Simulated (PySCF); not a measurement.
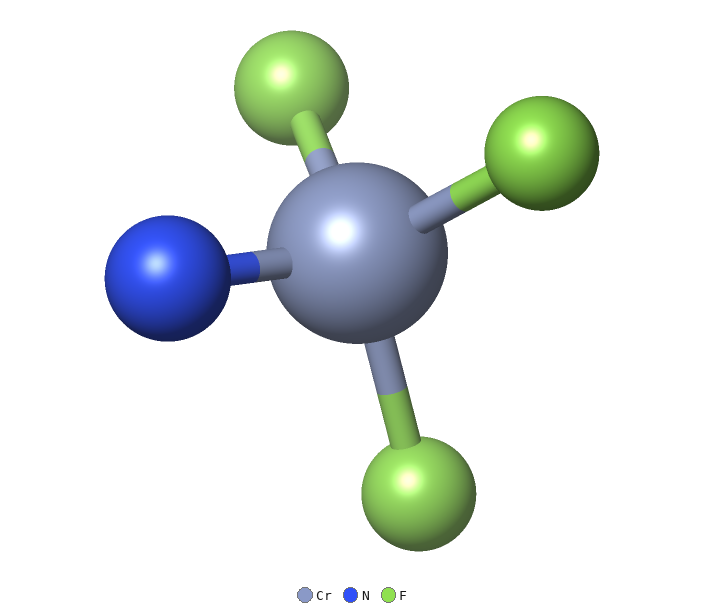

The species is neutral and a spin singlet. Computed geometry: PBE0/def2-SVP optimisation. Properties computed with RKS-based PBE0, Cr def2-SVP, N def2-SVP, F def2-SVP; non-relativistic; density fitting (PySCF 2.14.0).

> Give the dipole moment at this level.

0.09 D.

> Estimate the mean static polarisability.

28.9 bohr³.

> Give the HOMO energy (Kohn–Sham orbital) at this level.

−10.76 eV.

> Give the LUMO energy (Kohn–Sham orbital) at this level.

−4.73 eV.

The search tried a few shapes and spins; others may lie lower.

Time and hardware: the PySCF run behind this (5 atoms in its input) needed 21 s of wall time on 4 threads (processor not recorded).
